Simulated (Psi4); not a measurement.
MnF2: excited-state calculation (part 2 of 2)

Continued. System: MnF2, multiplicity 6, SMILES [F][Mn][F]. Method: TDDFT (revB3LYP)/6-31G**, UKS (Psi4 1.11). The geometry comes from this level: GFN2-xTB.

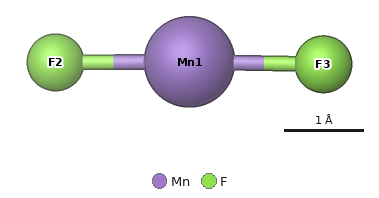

**Figure 1.** The input geometry (ball-and-stick view, seen on its broad side; atoms are numbered from 1 in the order of the input). Sticks mark near contacts.

**The program's output, continued**
```
******************************************************************************************
**********                               WARNING                                **********
**********       The names of excited state variables changed between 1.5       **********
**********     and 1.6. For a quick solution, remove the symmetry specifier     **********
**********   from the variable name. For full details, see 'Notes on Psivars'   **********
**********                        in the documentation.                         **********
******************************************************************************************

         ---------------------------------------------------------
                         TDSCF excitation energies
         ---------------------------------------------------------

  ==> Options <==

     Residual threshold  : 1.0000e-04
     Initial guess       : denominators
     Reference           : UHF
     Solver type         : RPA (Hamiltonian)

  ==> Requested Excitations <==

      10 singlet states with A symmetry

  ==> Seeking the lowest 10 singlet states with A symmetry

                        Generalized Hamiltonian Solver

  ==> Options <==

    Max number of iterations        = 60
    Eigenvector tolerance           = 1.0000e-04
    Max number of expansion vectors = 2000

  => Iterations <=
                              Max[D[value]]     Max[|R|]   # vectors
  HamiltonianSolver iter   1:   2.24958e-01  1.04173e-01     40
  HamiltonianSolver iter   2:   6.74086e-03  2.64462e-02     60
  HamiltonianSolver iter   3:   9.12863e-04  2.48991e-01     80
  HamiltonianSolver iter   4:   7.45863e-03  7.87113e-02    100
  HamiltonianSolver iter   5:   9.85983e-04  1.81665e-02    120
  HamiltonianSolver iter   6:   4.18861e-05  4.71343e-03    140
  HamiltonianSolver iter   7:   2.54430e-06  1.41592e-03    146
  HamiltonianSolver iter   8:   2.18569e-07  4.18927e-04    148
  HamiltonianSolver iter   9:   1.84613e-08  1.03362e-04    150
  HamiltonianSolver iter  10:   8.16206e-10  5.15566e-05    152      Converged

******************************************************************************************
**********                               WARNING                                **********
**********  Length-gauge rotatory strengths are **NOT** gauge-origin invariant  **********
******************************************************************************************

                                    Excitation Energy         Total Energy        Oscillator Strength             Rotatory Strength
     #   Sym: GS->ES (Trans)        au              eV              au          au (length)    au (velocity)    au (length)    au (velocity)
    ---- -------------------- --------------- --------------- --------------- --------------- --------------- --------------- ---------------
     1        A->A (1 A)       0.19058         5.18602        -1350.14339      0.0000          0.0000         -0.0000          0.0000
     2        A->A (1 A)       0.19061         5.18675        -1350.14336      0.0000          0.0000         -0.0000          0.0000
     3        A->A (1 A)       0.20503         5.57902        -1350.12895      0.0015          0.0017         -0.0000         -0.0000
     4        A->A (1 A)       0.20506         5.57991        -1350.12892      0.0018          0.0019         -0.0000         -0.0000
     5        A->A (1 A)       0.20888         5.68391        -1350.12509      0.0014          0.0015          0.0000          0.0000
     6        A->A (1 A)       0.21271         5.78807        -1350.12127      0.0001          0.0003         -0.0000         -0.0000
     7        A->A (1 A)       0.21429         5.83122        -1350.11968      0.0000          0.0000         -0.0000         -0.0000
     8        A->A (1 A)       0.21439         5.83383        -1350.11958      0.0000          0.0000          0.0000          0.0000
     9        A->A (1 A)       0.22185         6.03677        -1350.11213      0.0000          0.0000         -0.0000         -0.0000
     10       A->A (1 A)       0.22185         6.03680        -1350.11212      0.0000          0.0000         -0.0000         -0.0000

Contributing excitations and de-excitations
Only contributions with abs(coeff) > 1.00e-01 will be printed:

Excited State    1 (1 A):   0.19058 au   239.07 nm f = 0.0000
Alpha orbitals:
  Sums of squares: Xssq =  9.980248e-01; Yssq =  2.478724e-04; Xssq - Yssq =  9.977769e-01
     23a (a) ->  25a (a)   -0.979114 (95.866%)
     23a (a) ->  29a (a)   -0.145952 ( 2.130%)
Beta orbitals:
  Sums of squares: Xssq =  2.316391e-03; Yssq =  9.327501e-05; Xssq - Yssq =  2.223116e-03

Excited State    2 (1 A):   0.19061 au   239.04 nm f = 0.0000
Alpha orbitals:
  Sums of squares: Xssq =  9.980237e-01; Yssq =  2.477794e-04; Xssq - Yssq =  9.977759e-01
     22a (a) ->  25a (a)    0.979142 (95.872%)
     22a (a) ->  29a (a)    0.146004 ( 2.132%)
Beta orbitals:
  Sums of squares: Xssq =  2.316808e-03; Yssq =  9.268452e-05; Xssq - Yssq =  2.224123e-03

Excited State    3 (1 A):   0.20503 au   222.23 nm f = 0.0015
Alpha orbitals:
  Sums of squares: Xssq =  7.951321e-02; Yssq =  1.891389e-04; Xssq - Yssq =  7.932407e-02
     24a (a) ->  25a (a)   -0.122767 ( 1.507%)
     24a (a) ->  27a (a)    0.248548 ( 6.178%)
Beta orbitals:
  Sums of squares: Xssq =  9.207069e-01; Yssq =  3.101060e-05; Xssq - Yssq =  9.206759e-01
     18a (b) ->  20a (b)    0.957355 (91.653%)

Excited State    4 (1 A):   0.20506 au   222.20 nm f = 0.0018
Alpha orbitals:
  Sums of squares: Xssq =  6.875802e-02; Yssq =  1.806330e-04; Xssq - Yssq =  6.857739e-02
     24a (a) ->  26a (a)   -0.257233 ( 6.617%)
Beta orbitals:
  Sums of squares: Xssq =  9.314368e-01; Yssq =  1.420827e-05; Xssq - Yssq =  9.314226e-01
     19a (b) ->  20a (b)    0.963097 (92.756%)

Excited State    5 (1 A):   0.20888 au   218.13 nm f = 0.0014
Alpha orbitals:
  Sums of squares: Xssq =  9.487175e-01; Yssq =  1.405894e-03; Xssq - Yssq =  9.473116e-01
     24a (a) ->  25a (a)    0.966231 (93.360%)
Beta orbitals:
  Sums of squares: Xssq =  5.444308e-02; Yssq =  1.754708e-03; Xssq - Yssq =  5.268837e-02
     14a (b) ->  20a (b)   -0.135101 ( 1.825%)
     18a (b) ->  20a (b)    0.110208 ( 1.215%)

Excited State    6 (1 A):   0.21271 au   214.21 nm f = 0.0001
Alpha orbitals:
  Sums of squares: Xssq =  1.152836e-02; Yssq =  9.929014e-05; Xssq - Yssq =  1.142907e-02
Beta orbitals:
  Sums of squares: Xssq =  9.886220e-01; Yssq =  5.108800e-05; Xssq - Yssq =  9.885709e-01
     15a (b) ->  20a (b)   -0.119964 ( 1.439%)
     17a (b) ->  20a (b)    0.984448 (96.914%)

Excited State    7 (1 A):   0.21429 au   212.62 nm f = 0.0000
Alpha orbitals:
  Sums of squares: Xssq =  1.781450e-03; Yssq =  4.596050e-05; Xssq - Yssq =  1.735489e-03
Beta orbitals:
  Sums of squares: Xssq =  9.983300e-01; Yssq =  6.544630e-05; Xssq - Yssq =  9.982645e-01
     16a (b) ->  20a (b)    0.996038 (99.209%)

Excited State    8 (1 A):   0.21439 au   212.53 nm f = 0.0000
Alpha orbitals:
  Sums of squares: Xssq =  2.137271e-03; Yssq =  4.866812e-05; Xssq - Yssq =  2.088603e-03
Beta orbitals:
  Sums of squares: Xssq =  9.979764e-01; Yssq =  6.503852e-05; Xssq - Yssq =  9.979114e-01
     15a (b) ->  20a (b)    0.988768 (97.766%)
     17a (b) ->  20a (b)    0.118757 ( 1.410%)

Excited State    9 (1 A):   0.22185 au   205.38 nm f = 0.0000
Alpha orbitals:
  Sums of squares: Xssq =  9.984320e-01; Yssq =  1.030751e-04; Xssq - Yssq =  9.983289e-01
     22a (a) ->  27a (a)   -0.680955 (46.370%)
     23a (a) ->  26a (a)    0.722747 (52.236%)
Beta orbitals:
  Sums of squares: Xssq =  1.728999e-03; Yssq =  5.791343e-05; Xssq - Yssq =  1.671086e-03

Excited State   10 (1 A):   0.22185 au   205.38 nm f = 0.0000
Alpha orbitals:
  Sums of squares: Xssq =  9.984270e-01; Yssq =  1.031372e-04; Xssq - Yssq =  9.983239e-01
     22a (a) ->  26a (a)    0.706365 (49.895%)
     23a (a) ->  27a (a)    0.697839 (48.698%)
Beta orbitals:
  Sums of squares: Xssq =  1.734137e-03; Yssq =  5.800489e-05; Xssq - Yssq =  1.676132e-03

******************************************************************************************
**********                               WARNING                                **********
**********       The names of excited state variables changed between 1.5       **********
**********     and 1.6. For a quick solution, remove the symmetry specifier     **********
**********   from the variable name. For full details, see 'Notes on Psivars'   **********
**********                        in the documentation.                         **********
******************************************************************************************
```

**Standard output**
```
root 1: 5.1860 eV  f = 0.0000  A
root 2: 5.1867 eV  f = 0.0000  A
root 3: 5.5790 eV  f = 0.0015  A
root 4: 5.5799 eV  f = 0.0018  A
root 5: 5.6839 eV  f = 0.0014  A
root 6: 5.7881 eV  f = 0.0001  A
root 7: 5.8312 eV  f = 0.0000  A
root 8: 5.8338 eV  f = 0.0000  A
root 9: 6.0368 eV  f = 0.0000  A
root 10: 6.0368 eV  f = 0.0000  A
total energy -1350.33397315 hartree = -36744.45897 eV
```

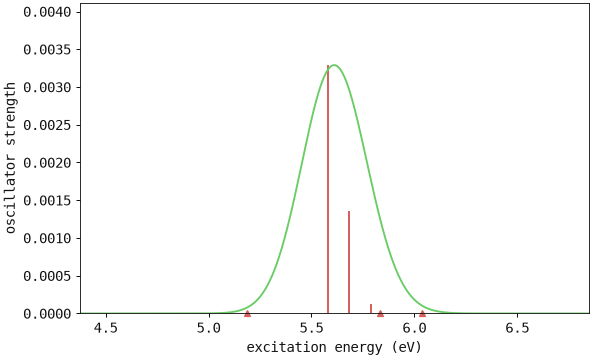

**Figure 2.** Computed excitations as sticks (degenerate states added up, dark ones marked on the axis), with a Gaussian envelope of 0.35 eV full width at half maximum, scaled to the tallest. Of the 10 states the lowest lies at 5.19 eV (f = 0.000); the strongest line is at 5.58 eV, or 222 nm (f = 0.003, summed over 2 states that lie within 0.004 eV).

The run was set up as follows.

**Input (f2mn.py)**
```python
import psi4

psi4.set_memory('1600 MB')
psi4.set_num_threads(1)
psi4.core.set_output_file('output.dat', False)

mol = psi4.geometry("""
0 6
Mn    -0.010940    -0.006290    -0.000170
F     -0.010150    -0.016210     1.705750
F      0.021090     0.022500    -1.705580
units angstrom
symmetry c1
no_reorient
no_com
""")

options = {'basis': '6-31G**', 'reference': 'uks', 'save_jk': True, 'df_scf_guess': False}
psi4.set_options(options)

from psi4.driver.procrouting.response.scf_response import tdscf_excitations
E, wfn = psi4.energy("revb3lyp", return_wfn=True)
states = tdscf_excitations(wfn, states=10, tda=False)
for k, s in enumerate(states, 1):
    print(f"root {k}: {s['EXCITATION ENERGY'] * 27.211386:.4f} eV  f = {s['OSCILLATOR STRENGTH (LEN)']:.4f}  {s['SYMMETRY']}")
print(f'total energy {E:.8f} hartree = {E * 27.211386:.5f} eV')
```

Command:
```bash
python f2mn.py
```

**Summary**

| quantity | value |
| --- | --- |
| outcome | converged |
| total energy | −1350.333973 hartree |
| basis functions | 69 |
| ⟨S²⟩ | 8.759 |
| dipole moment | 0.08 D |
| lowest excitation | 5.19 eV |
| hardware | 1 thread of Intel Xeon (Granite Rapids), 16 GiB of memory available, shared host |
| wall time | 21 s |
| peak memory | 0.35 GiB |

**Notes**

Settings noted for this run: df_scf_guess set to false.
